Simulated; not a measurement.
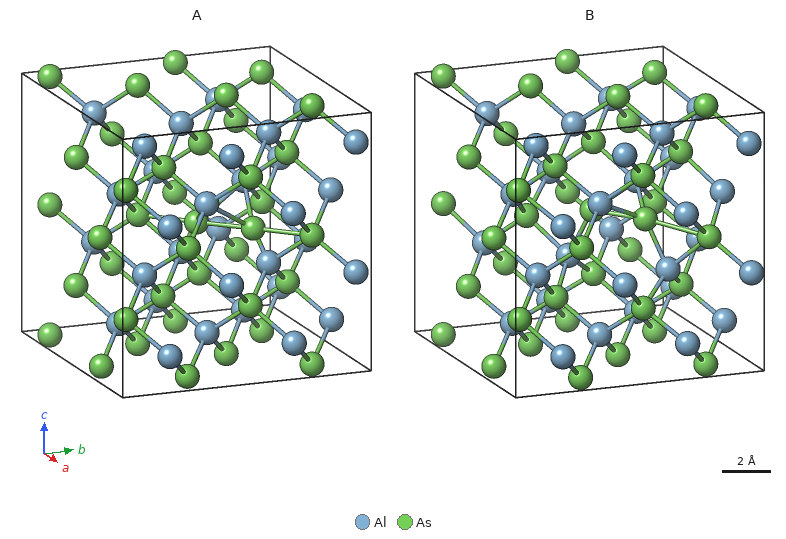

Two geometries of a defect cell of composition Al₃₂As₃₃ (cell charge −2), drawn at one scale. One is the start of a relaxation, the other its converged end. A ball-and-stick model of the cell of the calculation (origin shifted), seen slightly off an axis.

These are results of DFT, PBEsol, PAW, plane waves, not measurements. (plane-wave cutoff 420 eV; k-point mesh 1 × 1 × 1; mesh shifted by (0.25, 0.25, 0.25); collinear spin; atoms relaxed in a fixed cell; force threshold 0.03 eV/Å; at most 80 steps)

> Which geometry has the lower energy?

Structure B is the relaxed one. Over 6 geometry steps the energy falls by 18.634 eV per cell of the calculation. The largest force component goes from 34 to 0.019 eV/Å. The atom that moves furthest is an As atom (0.54 Å roughly along [0 1 3]). By element the largest moves are As 0.54 Å, Al 0.39 Å. The lattice vectors keep their values. Near-neighbour distances that change, for instance: Al–As 1.571 → 2.369 Å, Al–As 1.594 → 2.339 Å, As–As 2.690 → 3.061 Å, Al–As 2.832 → 2.492 Å. Among the angles between lasting bonds that change: Al–As–Al 91.6° → 105.0°, Al–As–Al 135.2° → 123.3°, Al–As–As 90.1° → 79.3°. The program noted that the starting moments weren't kept. Cost: 10 s on 1 × NVIDIA GB200 with 8 threads of Arm Neoverse-V2, peak memory 2.1 GiB.

Limits of the set-up: the cell is charged, on a uniform background, and energies carry no finite-size correction.
